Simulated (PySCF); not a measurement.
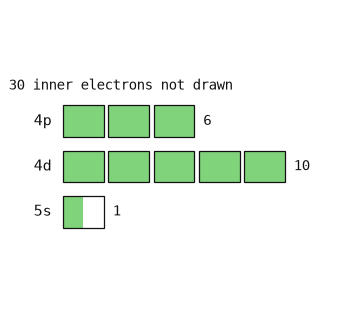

Figure 1. The outer shells of the nominal configuration: a box for each of the 2l + 1 orbitals, shaded by the share of the shell that is filled, with the electron count at the right.

Atomic calculation for Cd⁺

Cd⁺, configuration 1s2 2s2 2p6 3s2 3p6 3d10 4s2 4p6 4d10 5s1, multiplicity 2. Level asked for: unrestricted HF, cc-pVDZ-PP with ECP28, scalar-relativistic core potential (PySCF).

Input file:
```python
from pyscf import gto, scf, dft, mp, cc
import basis_set_exchange as bse
txt = bse.get_basis("cc-pVDZ-PP", elements=["Cd"], fmt="nwchem", header=False)
cut = txt.index("\nECP")
mol = gto.M(atom="Cd 0 0 0", charge=1, spin=1, symmetry="D2h",
            basis=gto.basis.parse(txt[:cut]),
            ecp={"Cd": gto.basis.parse_ecp(txt[cut:])})
mf = scf.UHF(mol)
mf.irrep_nelec = {'Ag': (4, 3), 'B1g': (1, 1), 'B2g': (1, 1), 'B3g': (1, 1), 'B1u': (1, 1), 'B2u': (1, 1), 'B3u': (1, 1)}
mf.kernel()
```

The script is an equivalent of what the driver set up; the driver computed the properties (radii, ⟨L²⟩, response) afterwards. It also set what the script leaves out: max_cycle = 2, guess = atom. It held the occupations shell by shell, which the script's counts by irreducible representation don't always enforce.

The run was one of a batch that the task file lists, launched with:
```bash
OMP_NUM_THREADS=1 python <driver script> TASK.json OUT
```

Log (extracts):
```
damping factor = 0
level_shift factor = 0
DIIS = <class 'pyscf.scf.diis.CDIIS'>
diis_start_cycle = 1
diis_space = 10
diis_damp = 0
SCF conv_tol = 1e-09
SCF conv_tol_grad = None
number electrons alpha = 10  beta = 9
irrep_nelec {'Ag': (4, 3), 'B1g': (1, 1), 'B2g': (1, 1), 'B3g': (1, 1), 'Au': (0, 0), 'B1u': (1, 1), 'B2u': (1, 1), 'B3u': (1, 1)}
alpha HOMO (Ag) = -0.280669417541105  LUMO (B3u) = 0.0517414490526336

WARN: HOMO -0.280669417541105 >= LUMO -0.280669417541105

cycle= 1 E= -166.557080236215  delta_E= 0.281  |g|= 0.104  |ddm|=    1
alpha HOMO (Ag) = -0.577160272059159  LUMO (B1u) = -0.183802813087329
  HOMO = -0.577160272059  LUMO = -0.280669274864  gap/eV = 8.06793
cycle= 2 E= -166.563420960645  delta_E= -0.00634  |g|= 0.0677  |ddm|= 0.245
SCF not converged.
SCF energy = -166.563420960645 after 2 cycles  <S^2> = 0.75031934  2S+1 = 2.0003193
```

Outcome:

```
                                                quantity                                                                 value
                                                 outcome                                                         not converged
total energy (valence electrons, under a core potential)                                                   −166.563421 hartree
                                                    ⟨S²⟩                                                                 0.750
                                          SCF iterations                                                                     2
                                                hardware  1 thread of Arm Neoverse N1, 77 GiB of memory available, shared host
```

What went wrong:

The input is odd on purpose: too few SCF iterations. The run did not meet its convergence test in 2 iterations, so its last values are not results.

The PySCF run behind this lasted 0.29 s of wall time on one thread of Arm Neoverse N1. The machine was shared with other jobs. Work shared with other runs, such as the integrals, isn't counted.
